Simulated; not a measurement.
**C$_{2}$H$_{7}$CdNO: density, localisation and related maps**

Input

```
crystal:
  periodic: [false, false, false]
  atoms:
    - {symbol: C, position_ang: [0.389802, 1.196289, 0.909365]}
    - {symbol: N, position_ang: [-0.326307, 0.125780, 0.263611]}
    - {symbol: C, position_ang: [-0.358169, -1.058725, 1.083211]}
    - {symbol: Cd, position_ang: [-0.223816, -0.061120, -1.723262]}
    - {symbol: O, position_ang: [-0.398817, -0.153180, -3.676722]}
    - {symbol: H, position_ang: [-0.087021, 1.440396, 1.871453]}
    - {symbol: H, position_ang: [1.445137, 0.960226, 1.132133]}
    - {symbol: H, position_ang: [0.373530, 2.106544, 0.304133]}
    - {symbol: H, position_ang: [0.639624, -1.468287, 1.319325]}
    - {symbol: H, position_ang: [-0.940086, -1.853739, 0.609441]}
    - {symbol: H, position_ang: [-0.841963, -0.835724, 2.046938]}
    - {symbol: H, position_ang: [0.405086, -0.453561, -4.105826]}
basis:
  gaussian: {orbitals: def2-TZVPP}
hamiltonian: {xc: pbe0, dispersion: d4}
output: {orbitals: {seedname: orbitals}}
```

Launched as:

```sh
dft run in.yaml --threads 4 --pin off --events-out ev --progress --plain --max-ram 11315MiB
```

Geometry: PBE0-D4/def2-TZVP; core potentials replace the inner electrons of Cd.

Computed with RKS PBE0-D4/def2-TZVPP.

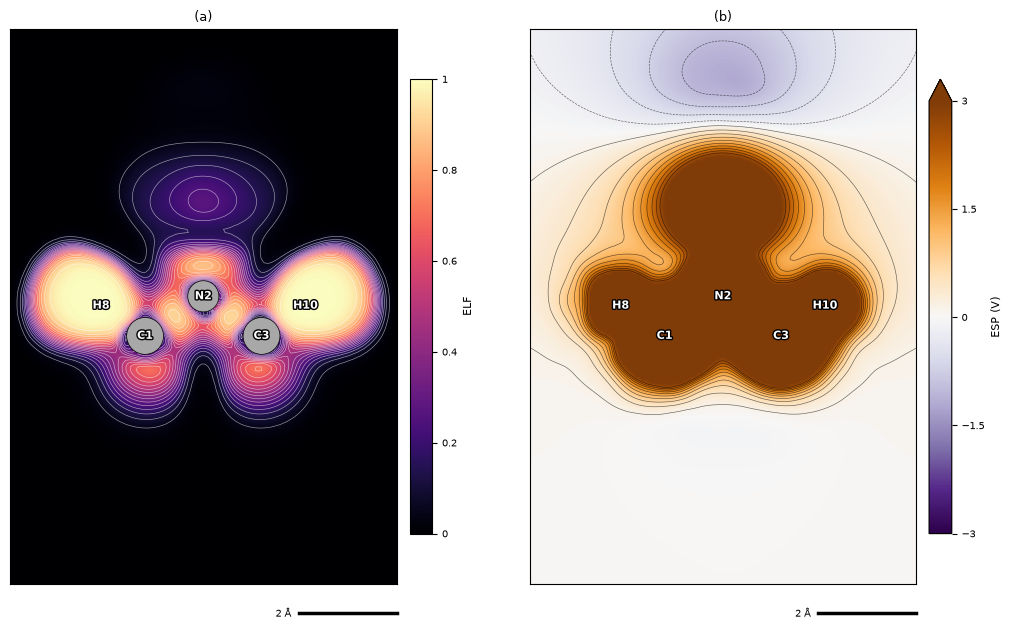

Figure 1. (a) electron localisation function; (b) molecular electrostatic potential on the plane of atoms C1, N2 and C3. Grey discs cover the atomic cores in the ELF map.

### Describe what can be read from this map.

The section cuts through C, N and H sites.
C–N (1.44 Å): the ELF peaks at about 0.90 between the atoms: a covalent bond.
C–H (1.09 Å): the ELF climbs to about 1 towards the hydrogen, as it does in any bond to H: an ordinary covalent bond to hydrogen.
In this plane, outside the dense part of the molecule, the potential is most negative (−1.2 V) near O5, which lies off the plane.

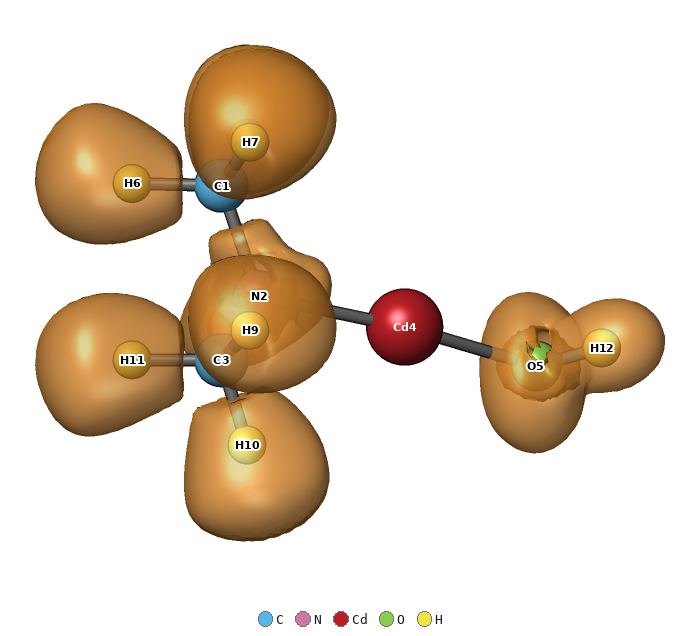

Figure 2. Isosurface of the electron localisation function at 0.75 (orange), seen at a tilt. Core shells and regions of very low density are left out.

### What do the ELF domains correspond to?

The ELF exceeds this value in six regions around hydrogen nuclei, one region on N in which the atom's valence shell and bonds are merged and one joined region spread over several atoms (H, O), in which their bonds and any lone pairs are merged. Profiles from the grid: Cd–O (1.96 Å): the ELF peaks at about 0.85 in the valence shell of O, 0.6 Å from its nucleus, and drops to about 0.15 between the two atoms.

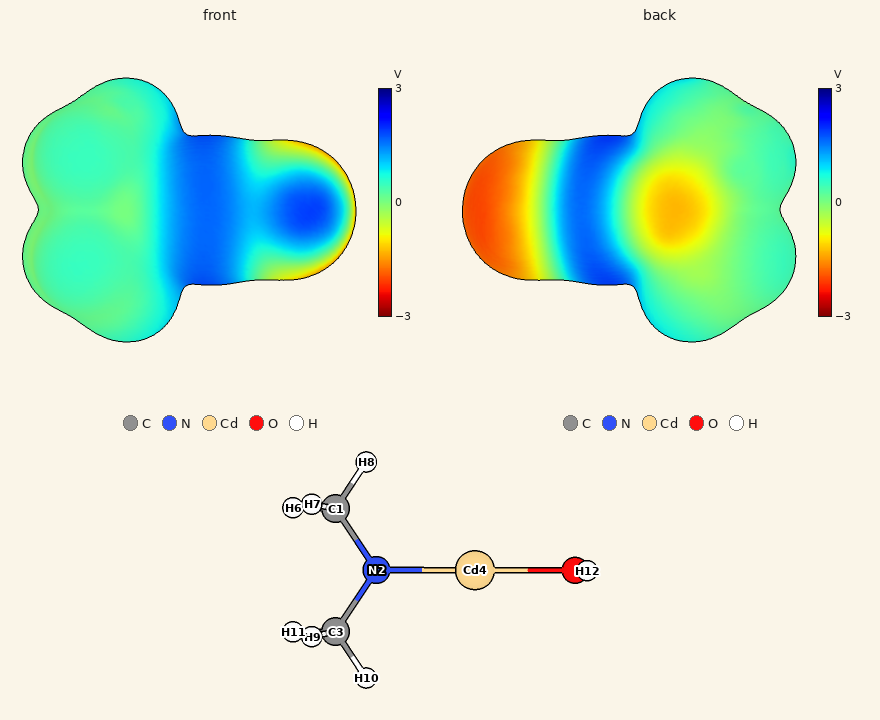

Figure 3. The electrostatic potential painted on the density surface at 0.002 e/bohr³, seen from the front and from behind; red is negative and blue positive. The bare structure is drawn below in the same view.

### Describe the electrostatic potential map.

The most negative region (about −2.0 V, or −46 kcal/mol for a unit charge) lies over O5, the most positive (about +1.9 V, or +44 kcal/mol for a unit charge) over Cd4 and H12. O5 is a likely acceptor of a hydrogen bond.

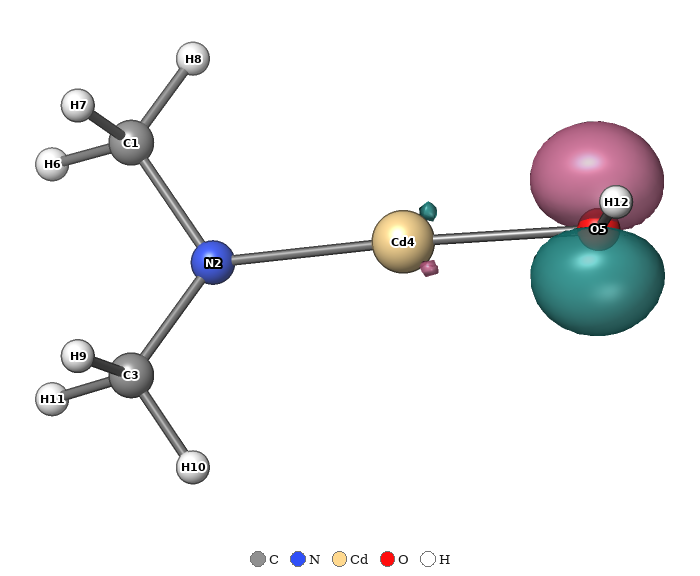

Figure 4. The HOMO−1 at ±0.3 Å⁻³ᐟ² (teal and pink are the two phases), seen at a tilt.

### Where does this orbital lie, and at what energy?

It lies mainly on O5 (about 85 %), Cd4 (about 10 %) and H12 (about 5 %); largely a lone pair of O5. Its energy is −7.89 eV.

Time and hardware: a run of the PBE0-D4/def2-TZVPP single point behind this (12 atoms in its input) took 3.1 s on 4 threads of Arm Neoverse V2. The host was shared, and the program was a development build.
